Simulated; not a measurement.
A series of calculations on C$_{2}$H$_{6}$BFO

## 1. Relaxation

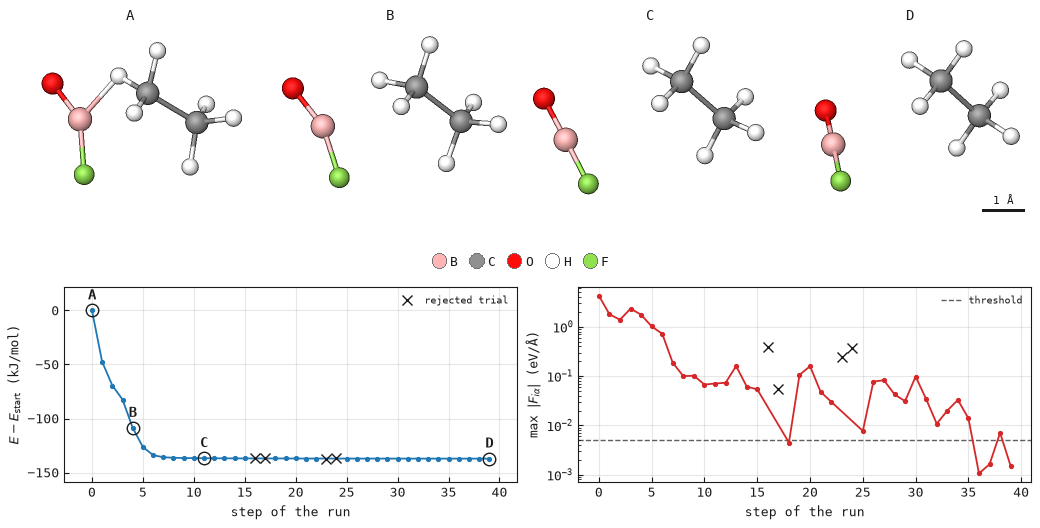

Frames of a relaxation of C2H6BFO (started from a transition state, displaced along its imaginary mode), marked on the history of the run. A ball-and-stick model, seen at a tilt.

Level of theory: RKS PBE0-D4/def2-TZVP. Settings: force threshold 0.005 eV/Å; at most 200 steps.

Question: What happens along the run?

Answer: Over 35 accepted moves (39 points after the start) the energy falls by 137.1 kJ/mol. Largest force component: 4.3 eV/Å at the start, 0.0015 eV/Å at the end. The line search rejected the trial steps at points 16, 17, 23, 24 of the run, counted from 0. The forces were under the threshold at step 18 (counted from 0), but the run went on from there. The B atom moves most after the best rigid fit: 0.94 Å. By element the largest moves are B 0.94 Å, O 0.92 Å, H 0.80 Å, F 0.70 Å, C 0.48 Å. Near-neighbour distances that change, for instance: B–H 1.449 → 2.877 Å, B–C 1.991 → 3.355 Å, C–H 1.004 → 1.093 Å, B–F 1.357 → 1.282 Å. Bonds break, among them: B–H (1.45 → 2.88 Å). Bond angles that change, for instance: O–B–F 144.2° → 179.2°, H–C–H 84.0° → 107.2°, H–C–H 118.4° → 108.2°. From step 0 to 4: the B atom moves most (0.51 Å), energy −108.7 kJ/mol. From step 4 to 11: the B atom moves most (0.52 Å), energy −28.0 kJ/mol. From step 11 to 39: the O atom moves most (0.72 Å), energy −0.35 kJ/mol.

```csv
step,"E − E(0), kJ/mol","largest force component, eV/Å",note
0,0.00,4.2804,
1,-47.57,1.7946,
2,-69.45,1.3875,
3,-82.43,2.3396,
4,-108.70,1.7541,
5,-126.37,1.0167,
6,-133.82,0.7214,
7,-135.81,0.1854,
8,-136.30,0.0997,
9,-136.55,0.1016,
10,-136.64,0.0673,
12,-136.80,0.0731,
13,-136.82,0.1596,
15,-136.91,0.0537,
16,-136.82,0.3916,rejected
18,-136.91,0.0045,
19,-136.95,0.1057,
21,-137.00,0.0479,
22,-137.02,0.0302,
24,-136.76,0.3688,rejected
25,-137.02,0.0077,
27,-137.05,0.0825,
28,-137.06,0.0426,
30,-137.07,0.0980,
31,-137.08,0.0339,
33,-137.09,0.0199,
34,-137.09,0.0328,
36,-137.09,0.0011,
37,-137.09,0.0016,
39,-137.09,0.0015,
```

## 2. Relaxation

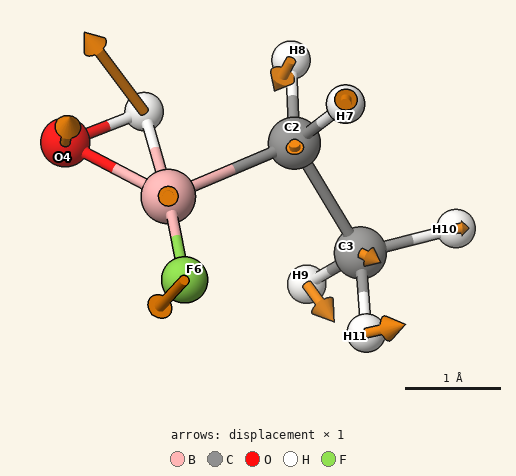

This is a relaxation of C$_{2}$H$_{6}$BFO (started from a transition state, displaced along its imaginary mode). The starting structure is drawn; orange arrows show the displacements, at their true length. The two geometries are superimposed by the best rigid fit.

A ball-and-stick model, seen at a tilt.

All numbers below come from RKS PBE0-D4/def2-TZVP. (force threshold 0.005 eV/Å; at most 200 steps)

What happened in the run?

The largest move after the best rigid fit is that of an H atom, 1.29 Å. By element the largest moves are H 1.29 Å, F 0.97 Å, O 0.61 Å, C 0.27 Å, B 0.25 Å. Some distances before and after: C–H 1.633 → 2.662 Å, B–H 1.380 → 1.946 Å, B–C 1.641 → 1.572 Å, H–O 1.016 → 0.959 Å. Among the angles between lasting bonds that change: B–O–H 70.4° → 113.3°, O–B–F 133.0° → 115.0°, C–B–O 108.6° → 124.7°. Among other motions, groups turn about B–C by about 50°. The energy falls by 1.714 eV in 31 accepted moves (36 points after the start). Largest force component: 2.9 eV/Å at the start, 0.0036 eV/Å at the end. The line search rejected the trial steps at points 6, 10, 18, 26, 33 of the run, counted from 0. The run took 76 s on 4 threads of Arm Neoverse V2, with other jobs on the host.

## 3. Reaction

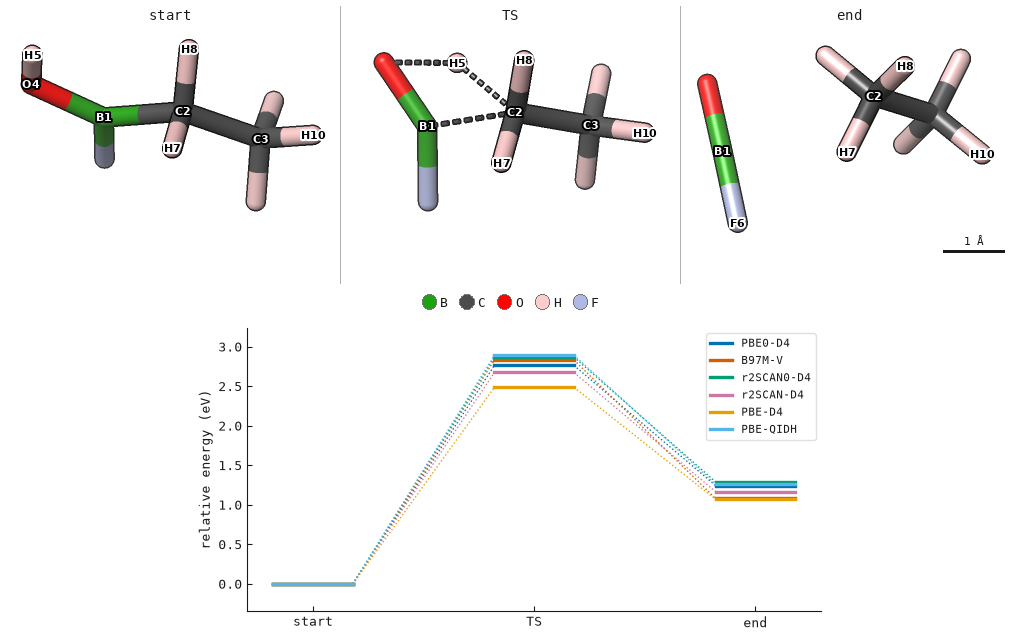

A reaction step of C2H6BFO, with its energy diagram. A stick model, seen from a free direction. Dashed sticks mark bonds that form or break.

Stationary points at PBE0-D4/def2-TZVP, single-point energies with PBE0-D4, B97M-V, r2SCAN0-D4, r2SCAN-D4, PBE-D4, PBE-QIDH (def2-TZVPP where no basis is named). The energies are electronic, without zero-point or thermal terms, and both ends are the minima reached downhill from the saddle, with any fragments still in contact.

Question: Describe the step and its energetics.

Answer: Counted by bonded pieces, the start holds C₂H₆BFO and the end holds BOF + C₂H₆. From the start over the saddle to the end, a bond forms: C–H (2.66 → 1.32 → 1.09 Å). Bonds break: B–C (1.57 → 1.82 → 3.35 Å), H–O (0.96 → 1.42 → 2.92 Å). The saddle has one imaginary mode, 1309i cm⁻¹. With PBE0-D4 the barrier is 2.76 eV from the start and 1.52 eV from the end, and the end lies 1.24 eV above the start.

```
     level  barrier from the start (eV)  barrier from the end (eV)  the end less the start (eV)
   PBE0-D4                         2.76                       1.52                         1.24
    B97M-V                         2.83                       1.75                         1.08
r2SCAN0-D4                         2.87                       1.58                         1.29
 r2SCAN-D4                         2.68                       1.51                         1.17
    PBE-D4                         2.49                       1.42                         1.07
  PBE-QIDH                         2.89                       1.63                         1.26
```

## 4. Path

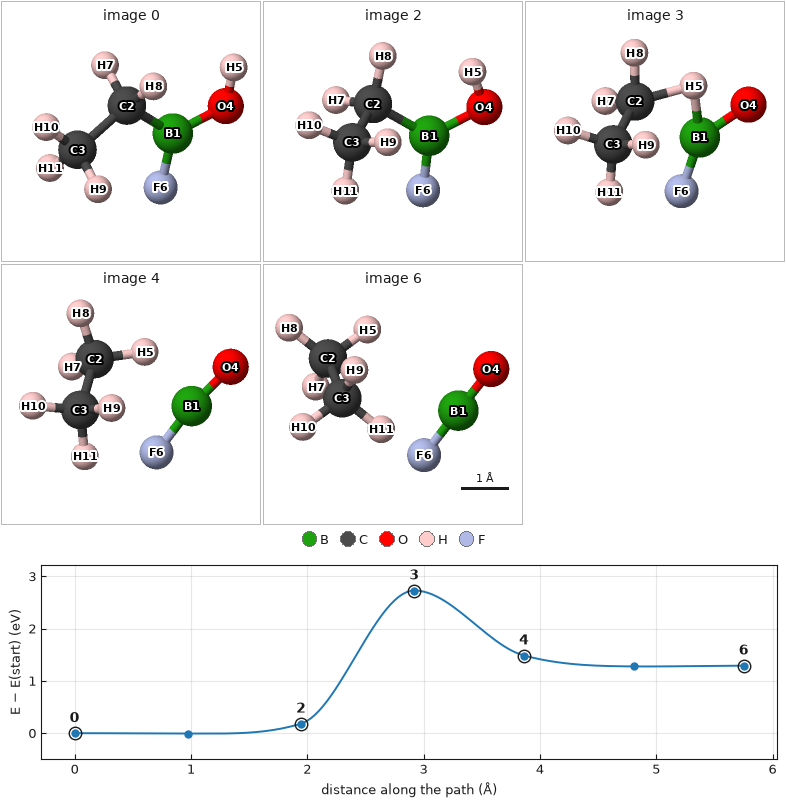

A nudged-elastic-band calculation for C₂H₆BFO. Images are numbered from 0 (start) to 6 (end). Style: ball-and-stick. Shown at a tilt.

Method: RKS PBE0-D4/def2-SVP.

Input
```yaml
crystal:
  periodic: [false, false, false]
  atoms:
    - {symbol: B, position_ang: [-0.422245, 0.009180, 1.158951]}
    - {symbol: C, position_ang: [0.461540, 0.152647, -0.133513]}
    - {symbol: C, position_ang: [-0.157408, -0.404692, -1.410226]}
    - {symbol: O, position_ang: [-0.169690, 0.627860, 2.338142]}
    - {symbol: H, position_ang: [0.604408, 1.193335, 2.312288]}
    - {symbol: F, position_ang: [-1.496027, -0.778424, 1.155225]}
    - {symbol: H, position_ang: [1.415714, -0.353970, 0.069485]}
    - {symbol: H, position_ang: [0.733197, 1.207111, -0.268778]}
    - {symbol: H, position_ang: [-1.084711, 0.115321, -1.660781]}
    - {symbol: H, position_ang: [0.519045, -0.306076, -2.261936]}
    - {symbol: H, position_ang: [-0.403721, -1.462391, -1.298858]}
basis:
  gaussian: {orbitals: def2-SVP}
hamiltonian: {xc: pbe0, dispersion: d4}
neb:
  images: 5
  climbing: true
  max_iterations: 40
  initial_path: idpp
  final_atoms:
    - {symbol: B, position_ang: [-0.976832, -0.562148, 2.217226]}
    - {symbol: C, position_ang: [0.930861, 0.415426, -0.363553]}
    - {symbol: C, position_ang: [-0.203076, 0.022961, -1.294932]}
    - {symbol: O, position_ang: [-1.454845, 0.519234, 2.456918]}
    - {symbol: H, position_ang: [0.580640, 1.074389, 0.435242]}
    - {symbol: F, position_ang: [-0.479025, -1.718615, 1.975372]}
    - {symbol: H, position_ang: [1.394341, -0.461793, 0.096420]}
    - {symbol: H, position_ang: [1.718134, 0.949074, -0.900760]}
    - {symbol: H, position_ang: [-0.659629, 0.901734, -1.755211]}
    - {symbol: H, position_ang: [0.147590, -0.628393, -2.098762]}
    - {symbol: H, position_ang: [-0.998058, -0.511967, -0.767961]}
```

Run as
```bash
dft run in.yaml --threads 4 --pin off --events-out ev --progress --plain --max-ram 9574MiB
```

Question: Read off the barrier and say what moves.

Answer: Breaking: B1–C2 (1.57 → 1.82 at the top → 3.35 Å), O4–H5 (0.96 → 1.43 at the top → 2.92 Å). Forming: C2–H5 (2.66 → 1.31 at the top → 1.09 Å). Forward barrier 2.73 eV, backward barrier 1.44 eV, with image 3 at the top; the reaction energy is +1.29 eV. Image 1 lies below both ends, at −0.01 eV, so an end isn't at the bottom of its valley. The band converged in 20 iterations. The largest component of the band force went from 4.9 to 0.031 eV/Å. The climbing image converged on the top of the path. The largest force component is 0.29 eV/Å at the start and 0.27 eV/Å at the end; unless such forces sit on atoms held in place, that end is no minimum, and the barrier measured from it can be far off.
